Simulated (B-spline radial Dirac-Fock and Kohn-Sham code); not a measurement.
The einsteinium atom. The calculation used Dirac partial waves in the static Dirac–Fock field with Furness–McCarthy exchange, no polarisation or absorption (a B-spline radial code).

Before looking at the plot, say what to expect. Its caption: Differential cross section for elastic electron scattering and the Sherman function against angle at 2.38 keV, computed at the marked angles.

At 2.38 keV the cross section is 364 bohr²/sr at 0°, 0.024 at 90° and 0.66 at 180°, with minima near 90° and 135°; among the marked angles the Sherman function is largest in size at 135° (0.52), though it can peak far more sharply between them at a deep minimum; the integral is 8.27 bohr².

Here it is:

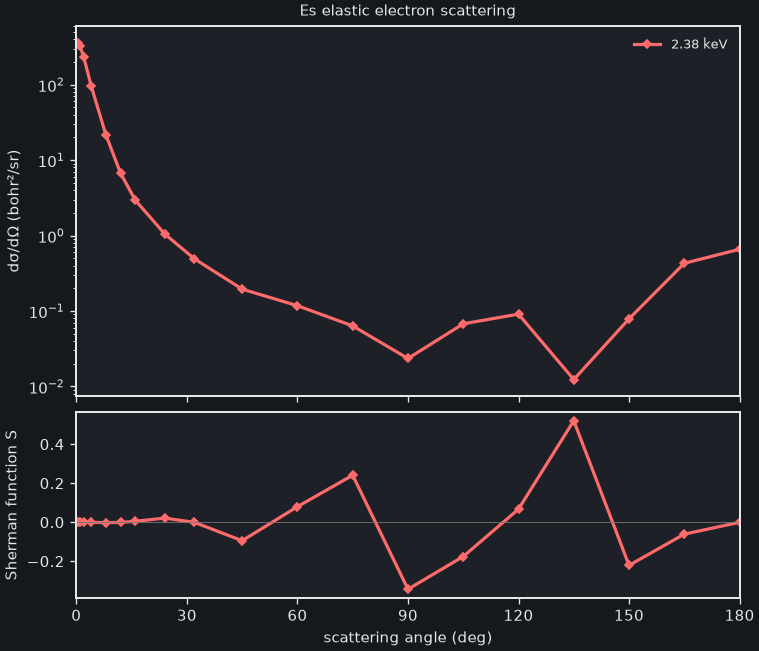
